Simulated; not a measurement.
## Electronic structure of FH$_{7}$OSi$_{3}$ in real space

```xyz
12

F    -1.7195   -1.3170    2.3162
O     0.4373   -2.6956    1.6706
Si   -0.9713   -2.7510    2.5093
Si    1.3081   -1.7573    0.5868
Si    0.2314    0.3014    0.2245
H    -1.8635   -3.8001    1.9586
H    -0.6956   -2.9299    3.9547
H     2.6768   -1.5465    1.1462
H     1.4412   -2.5126   -0.6958
H    -1.1202    0.0908   -0.3737
H     0.1053    1.0620    1.5029
H     1.0610    1.1007   -0.7320
```

Geometry: r2SCAN-D4/def2-SVP.

Computed with isolated molecule in a Gaussian basis; Kohn-Sham density functional theory, functional PBE0.

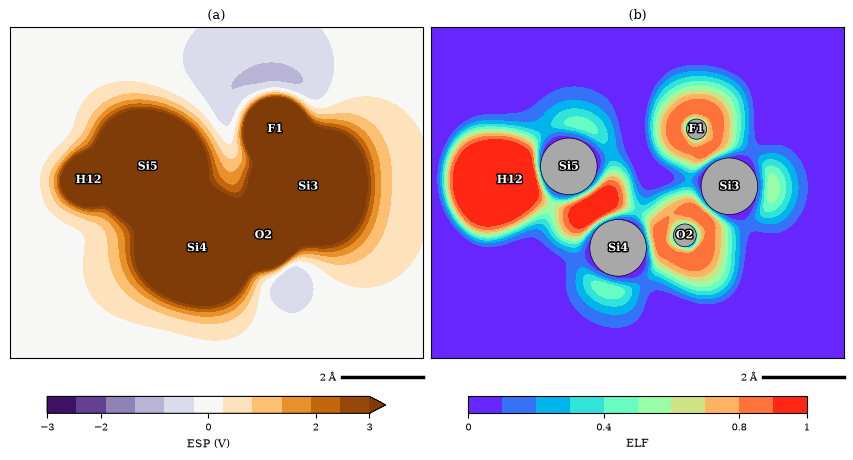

Figure 1. (a) molecular electrostatic potential; (b) ELF on the plane of atoms O2, Si4 and Si5. Grey discs cover the atomic cores in the ELF map.

Describe what can be read from this map.

The section cuts through F, O, Si and H sites. Si–F (1.63 Å): the ELF peaks at about 0.85 in the valence shell of F, 0.6 Å from its nucleus, and is about 0.40 at the midpoint. Si–O (1.64 Å): the ELF peaks at about 0.85 between the atoms; a polar covalent bond. Si–Si (2.35 Å): the ELF peaks at about 1 between the atoms: localised, covalent bonding. Si–H (1.50 Å): the ELF climbs to about 1 towards the hydrogen, as it does in any bond to H. The ELF also peaks beside O2 and F1, away from the bonds: lone-pair regions. In this plane, outside the dense part of the molecule, the potential is most negative (−1.0 V) near F1.

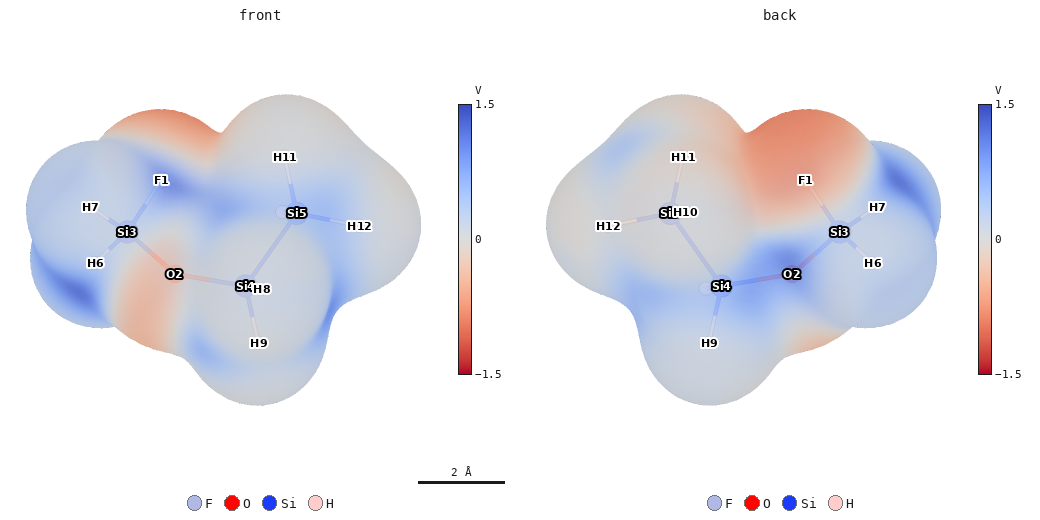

Figure 2. The molecular electrostatic potential painted on the density surface at 0.001 e/bohr³, seen from the front and from behind; the colour scale runs from red (negative) to blue (positive).

Where is the surface potential most negative and most positive?

The most negative region (about −0.8 V) lies over F1, the most positive (about +1.1 V) over Si3.

What dipole moment does the calculation give?

Its dipole moment is 0.88 D.

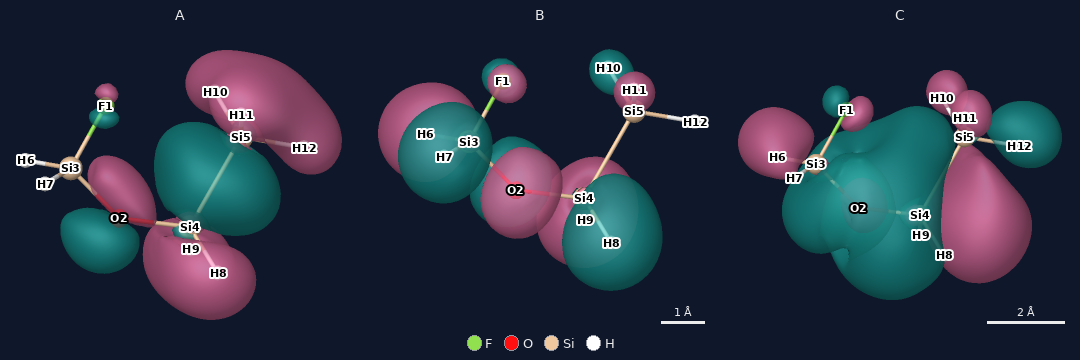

Figure 3. Three frontier orbitals at ±0.06 Å⁻³ᐟ² (teal and pink are the two phases), in no order.

Order the three orbitals by energy and name them.

B is the HOMO−1 (−8.85 eV). It lies mainly on O2 (about 30 %), Si4 (about 15 %), Si3 (about 10 %), H9 (about 10 %), H8 (about 10 %) and H6 (about 10 %). A is the HOMO (−8.12 eV). Its weight (Hirshfeld) is mainly on Si5 (about 35 %), Si4 (about 30 %) and O2 (about 10 %). C is the LUMO (−0.42 eV). Its weight (Hirshfeld) is mainly on Si4 (about 40 %), Si5 (about 15 %), Si3 (about 15 %) and O2 (about 10 %).

What is the HOMO–LUMO gap?

7.70 eV between the orbital energies.

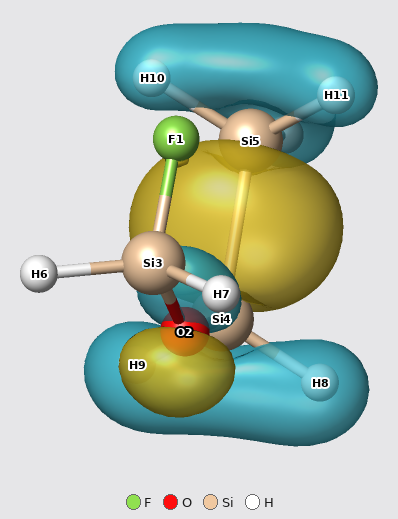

Figure 4. The HOMO at ±0.1 Å⁻³ᐟ² (yellow and cyan are the two phases), seen at an oblique angle.

Where does this orbital lie, and at what energy?

It lies mainly on Si5 (about 35 %), Si4 (about 30 %) and O2 (about 10 %). Its energy is −8.12 eV.

Time and hardware: the run behind this (12 atoms in its input) needed 5.1 s of wall time on 2 threads of Intel Xeon 6975P-C (Granite Rapids). Command: `dft run input.yaml --threads 2 --pin off --max-ram 4350MiB --events-out events.jsonl --progress --plain --runs-dir runs`. The host was shared, and the program was a development build.
